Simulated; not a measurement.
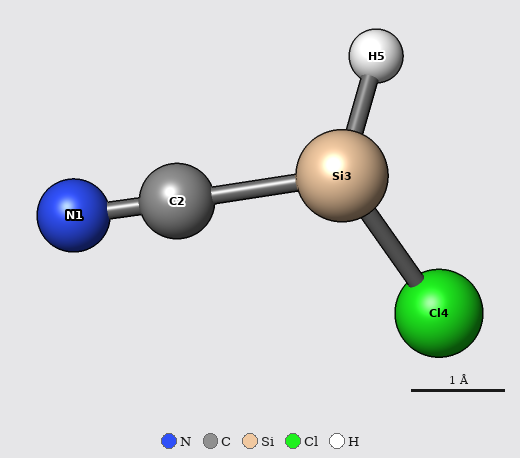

**Figure 1.** The starting structure (ball-and-stick view, seen on its broad side; atoms are numbered from 1 in the order of the input). Bond lengths as drawn: Cl–Si 2.03 Å, C–N 1.15 Å, C–Si 1.85 Å and H–Si 1.47 Å.

Geometry relaxation, with input and output: CHClNSi

- system: CHClNSi, multiplicity 2
- method: B3LYP/def2-SVP, UKS

Figures and captions count atoms from 1; the log counts them from 0 in places.

The input
```yaml
crystal:
  periodic: [false, false, false]
  atoms:
    - {symbol: N, position_ang: [0.718400, -2.181700, 0.871400]}
    - {symbol: C, position_ang: [0.411500, -1.147500, 0.468400]}
    - {symbol: Si, position_ang: [-0.052400, 0.521300, -0.167200]}
    - {symbol: Cl, position_ang: [-1.890800, 0.388400, -1.028300]}
    - {symbol: H, position_ang: [-0.096700, 1.443000, 0.983200]}
basis:
  gaussian: {orbitals: def2-SVP}
relax: {}
hamiltonian: {xc: {name: B3LYP}}
magnetization: {spin_polarized: true, initial_magnetization: 1}
```

Command:
```bash
dft run molecule.yaml --threads 1 --pin off --max-ram 3480MiB --events-out events.jsonl --progress --plain --runs-dir runs
```

The program's output
```
The last accepted step is kept in runs//last_step.txt (removed where the run ends without a failure and the disk answers)
Functional definition: B3LYP
  name "B3LYP"
  parameter a0 = 0.2
  parameter ax = 0.72
  parameter ac = 0.81
  exchange = (1 - a0 - ax)*slater_x + ax*b88_x + a0*exact_x
  correlation = (1 - ac)*vwn_rpa_c + ac*lyp_c
726 factors; integrals over basis functions are off by at most 2.3e-4 eV
mean field evaluation 1: about -22929.8901 eV, gradient 3.1e1 eV
mean field evaluation 2: about -22888.2434 eV, gradient 8.2e1 eV
mean field evaluation 4: about -22935.0236 eV, gradient 7.3e0 eV
mean field evaluation 8: about -22935.3261 eV, gradient 8.7e-2 eV
mean field evaluation 16: about -22935.3262 eV, gradient 3.4e-4 eV
mean field -22935.32615354 eV, -842.8576900202 hartree, gradient 5.9e-5 eV, S^2 0.752361; 0 other end points of the search recorded, 0 dependent functions left out
the calculation of the forces begins
reference -22935.32635468 eV, -842.8576974119 hartree; 23, 22 occupied and 46, 47 virtual orbitals, 726 factors
relax step   1: F+E_penalty+E_count = -22935.32615354 eV  Δ(F+E_penalty+E_count) = +0.000e0 eV  max|allowed force component| = 1.345e0 eV/Å  Δτ_max = 0.0000 Å  (33 SCF iters, accepted)
these checks for a lower state are left out or cut short: starts, cluster_reference, orbital_swaps, neighbouring_geometries, increment
726 factors; integrals over basis functions are off by at most 2.4e-4 eV
mean field -22935.34930144 eV, -842.8585406897 hartree, gradient 1.9e-5 eV, S^2 0.752627; 0 other end points of the search recorded, 0 dependent functions left out
the calculation of the forces begins
reference -22935.34950364 eV, -842.8585481204 hartree; 23, 22 occupied and 46, 47 virtual orbitals, 726 factors
relax step   2: F+E_penalty+E_count = -22935.34930144 eV  Δ(F+E_penalty+E_count) = -2.315e-2 eV  max|allowed force component| = 1.578e-1 eV/Å  Δτ_max = 0.0534 Å  (38 SCF iters, accepted)
these checks for a lower state are left out or cut short: starts, cluster_reference, orbital_swaps, neighbouring_geometries, increment
726 factors; integrals over basis functions are off by at most 2.4e-4 eV
mean field evaluation 32: about -22935.3517 eV, gradient 2.8e-4 eV
mean field -22935.35172137 eV, -842.8586296204 hartree, gradient 1.1e-5 eV, S^2 0.752595; 0 other end points of the search recorded, 0 dependent functions left out
the calculation of the forces begins
reference -22935.35192332 eV, -842.8586370420 hartree; 23, 22 occupied and 46, 47 virtual orbitals, 726 factors
relax step   3: F+E_penalty+E_count = -22935.35172137 eV  Δ(F+E_penalty+E_count) = -2.420e-3 eV  max|allowed force component| = 1.028e-1 eV/Å  Δτ_max = 0.0131 Å  (38 SCF iters, accepted)
these checks for a lower state are left out or cut short: starts, cluster_reference, orbital_swaps, neighbouring_geometries, increment
726 factors; integrals over basis functions are off by at most 2.4e-4 eV
mean field -22935.35278309 eV, -842.8586686380 hartree, gradient 1.2e-5 eV, S^2 0.752606; 0 other end points of the search recorded, 0 dependent functions left out
the calculation of the forces begins
reference -22935.35298502 eV, -842.8586760587 hartree; 23, 22 occupied and 46, 47 virtual orbitals, 726 factors
relax step   4: F+E_penalty+E_count = -22935.35278309 eV  Δ(F+E_penalty+E_count) = -1.062e-3 eV  max|allowed force component| = 6.523e-2 eV/Å  Δτ_max = 0.0069 Å  (38 SCF iters, accepted)
these checks for a lower state are left out or cut short: starts, cluster_reference, orbital_swaps, neighbouring_geometries, increment
726 factors; integrals over basis functions are off by at most 2.3e-4 eV
mean field -22935.35422962 eV, -842.8587217971 hartree, gradient 1.9e-5 eV, S^2 0.752680; 0 other end points of the search recorded, 0 dependent functions left out
the calculation of the forces begins
reference -22935.35443164 eV, -842.8587292213 hartree; 23, 22 occupied and 46, 47 virtual orbitals, 726 factors
relax step   5: F+E_penalty+E_count = -22935.35422962 eV  Δ(F+E_penalty+E_count) = -1.447e-3 eV  max|allowed force component| = 4.343e-2 eV/Å  Δτ_max = 0.0185 Å  (36 SCF iters, accepted)
these checks for a lower state are left out or cut short: starts, cluster_reference, orbital_swaps, neighbouring_geometries, increment
726 factors; integrals over basis functions are off by at most 2.3e-4 eV
mean field -22935.35445326 eV, -842.8587300158 hartree, gradient 1.2e-5 eV, S^2 0.752713; 0 other end points of the search recorded, 0 dependent functions left out
the calculation of the forces begins
reference -22935.35465540 eV, -842.8587374441 hartree; 23, 22 occupied and 46, 47 virtual orbitals, 726 factors
relax step   6: F+E_penalty+E_count = -22935.35445326 eV  Δ(F+E_penalty+E_count) = -2.236e-4 eV  max|allowed force component| = 1.816e-2 eV/Å  Δτ_max = 0.0061 Å  (37 SCF iters, accepted)
these checks for a lower state are left out or cut short: starts, cluster_reference, orbital_swaps, neighbouring_geometries, increment
726 factors; integrals over basis functions are off by at most 2.3e-4 eV
mean field -22935.35447498 eV, -842.8587308139 hartree, gradient 1.4e-5 eV, S^2 0.752725; 0 other end points of the search recorded, 0 dependent functions left out
the calculation of the forces begins
reference -22935.35467715 eV, -842.8587382434 hartree; 23, 22 occupied and 46, 47 virtual orbitals, 726 factors
relax step   7: F+E_penalty+E_count = -22935.35447498 eV  Δ(F+E_penalty+E_count) = -2.172e-5 eV  max|allowed force component| = 3.491e-3 eV/Å  Δτ_max = 0.0017 Å  (29 SCF iters, accepted)
726 factors; integrals over basis functions are off by at most 2.3e-4 eV
mean field evaluation 64: about -22929.8700 eV, gradient 3.1e1 eV
```

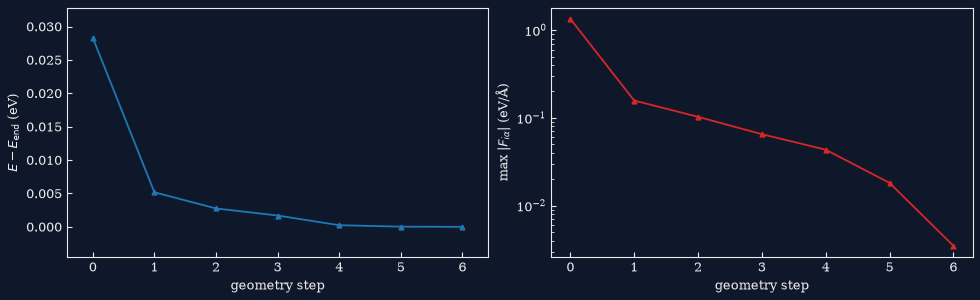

**Figure 2.** Progress of the relaxation, step by step (the first geometry is step 0 here and step 1 in the log).

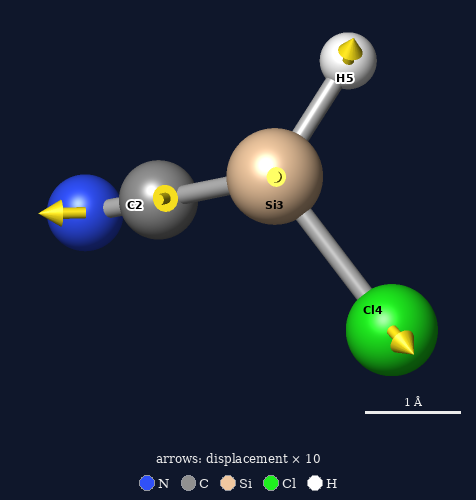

**Figure 3.** The starting structure with the displacements as yellow arrows, magnified 10 times (ball-and-stick view, seen at a tilt). The two geometries are laid on each other by the best rigid fit. Over 6 geometry steps the energy falls by 0.028 eV. The largest force component goes from 1.3 to 0.0035 eV/Å. The atom that moves furthest after the best rigid fit is N1 (0.050 Å). By element the largest moves are N 0.050 Å, Cl 0.046 Å, C 0.043 Å, H 0.034 Å, Si 0.022 Å. Among the contacts that change: Si3–Cl4 2.034 → 2.067 Å, Si3–H5 1.475 → 1.488 Å, N1–C2 1.152 → 1.164 Å, C2–Si3 1.845 → 1.850 Å. Among the angles that change: N1–C2–Si3 179.0° → 174.8°. (Atoms are counted from 1 in the order of the input.)

```
mean field -22935.35447498 eV, -842.8587308139 hartree, gradient 1.4e-5 eV, S^2 0.752725; 1 other end points of the search recorded, 0 dependent functions left out
the calculation of the forces begins
reference -22935.35467715 eV, -842.8587382434 hartree; 23, 22 occupied and 46, 47 virtual orbitals, 726 factors
Total energy: -22935.35467715 eV, -842.8587382434 hartree
Atom 0 at     0.760174    -2.205677     0.855642 Å, force    -0.000940     0.003421    -0.000343 eV/Å
Atom 1 at     0.389397    -1.160241     0.503361 Å, force     0.000425    -0.000517    -0.001123 eV/Å
Atom 2 at    -0.062388     0.510123    -0.151575 Å, force     0.000431    -0.003491     0.001339 eV/Å
Atom 3 at    -1.915397     0.405656    -1.062475 Å, force     0.000220     0.000479     0.000126 eV/Å
Atom 4 at    -0.081786     1.473639     0.982548 Å, force    -0.000136     0.000108     0.000000 eV/Å
Dipole moment:    -0.021729     0.585385    -0.121416 e Å
```

Trajectory as extended XYZ (Å, eV, eV/Å), 7 frames, from step=1 to step=7
```
5
Properties=species:S:1:pos:R:3:forces:R:3 step=1 energy=-22935.32615
N     0.7184   -2.1817    0.8714    0.4588  -1.3453   0.4616
C     0.4115   -1.1475    0.4684   -0.4011   1.2003  -0.3808
Si   -0.0524    0.5213   -0.1672    0.4772  -0.0180   0.0715
Cl   -1.8908    0.3884   -1.0283   -0.5889  -0.0247  -0.3371
H    -0.0967    1.4430    0.9832    0.0539   0.1877   0.1848
5
Properties=species:S:1:pos:R:3:forces:R:3 step=2 energy=-22935.34930
N     0.7415   -2.1996    0.8743    0.0358   0.0996  -0.0977
C     0.4134   -1.1544    0.4792   -0.1059  -0.1046   0.1386
Si   -0.0691    0.5162   -0.1514    0.0429  -0.0228  -0.1578
Cl   -1.9237    0.3993   -1.0689    0.0821   0.0064   0.0841
H    -0.0721    1.4620    0.9942   -0.0549   0.0215   0.0328
5
Properties=species:S:1:pos:R:3:forces:R:3 step=3 energy=-22935.35172
N     0.7387   -2.2003    0.8721    0.0380   0.0494  -0.0690
C     0.4105   -1.1545    0.4799   -0.0667  -0.0631   0.1028
Si   -0.0582    0.5174   -0.1580    0.0042   0.0004  -0.0512
Cl   -1.9177    0.3986   -1.0573    0.0239   0.0019   0.0093
H    -0.0834    1.4622    0.9907    0.0006   0.0113   0.0080
5
Properties=species:S:1:pos:R:3:forces:R:3 step=4 energy=-22935.35278
N     0.7419   -2.2016    0.8683    0.0338   0.0178  -0.0445
C     0.4055   -1.1556    0.4845   -0.0484  -0.0198   0.0652
Si   -0.0566    0.5170   -0.1587   -0.0001  -0.0009   0.0003
Cl   -1.9158    0.3987   -1.0558    0.0036   0.0032  -0.0098
H    -0.0851    1.4649    0.9892    0.0112  -0.0003  -0.0112
5
Properties=species:S:1:pos:R:3:forces:R:3 step=5 energy=-22935.35423
N     0.7538   -2.2052    0.8587   -0.0050   0.0401  -0.0214
C     0.3933   -1.1587    0.4981    0.0050  -0.0177   0.0143
Si   -0.0588    0.5139   -0.1557   -0.0001  -0.0195   0.0434
Cl   -1.9145    0.4019   -1.0588   -0.0097   0.0049  -0.0153
H    -0.0839    1.4715    0.9851    0.0097  -0.0077  -0.0210
5
Properties=species:S:1:pos:R:3:forces:R:3 step=6 energy=-22935.35445
N     0.7590   -2.2060    0.8558   -0.0007   0.0050  -0.0008
C     0.3900   -1.1601    0.5029   -0.0004   0.0103  -0.0065
Si   -0.0614    0.5111   -0.1526    0.0003  -0.0141   0.0182
Cl   -1.9151    0.4048   -1.0615   -0.0021   0.0016  -0.0042
H    -0.0825    1.4737    0.9829    0.0030  -0.0028  -0.0067
5
Properties=species:S:1:pos:R:3:forces:R:3 step=7 energy=-22935.35448
N     0.7602   -2.2057    0.8556   -0.0009   0.0034  -0.0003
C     0.3894   -1.1602    0.5034    0.0004  -0.0005  -0.0011
Si   -0.0624    0.5101   -0.1516    0.0004  -0.0035   0.0013
Cl   -1.9154    0.4057   -1.0625    0.0002   0.0005   0.0001
H    -0.0818    1.4736    0.9825   -0.0001   0.0001   0.0000
```

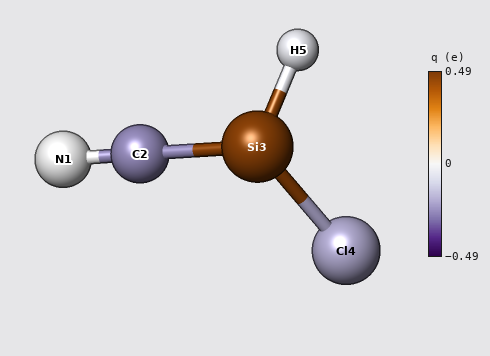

**Figure 4.** Mulliken charges, as the colour of each atom (ball-and-stick view, seen at a tilt; atoms are numbered from 1 in the order of the input). By element: N 0.00, C −0.25, Si +0.47, Cl −0.19 and H −0.03 e.

Key numbers

```csv
quantity,value
outcome,converged
total energy,−842.858738 hartree
basis functions,69
largest force,0.004 eV/Å
⟨S²⟩,0.753
SCF solution under orbital rotations,stable
dipole moment,2.87 D
hardware,"1 thread of Arm Neoverse V1, 112 GiB of memory available, shared host"
wall time,35 s
peak memory,0.17 GiB
```
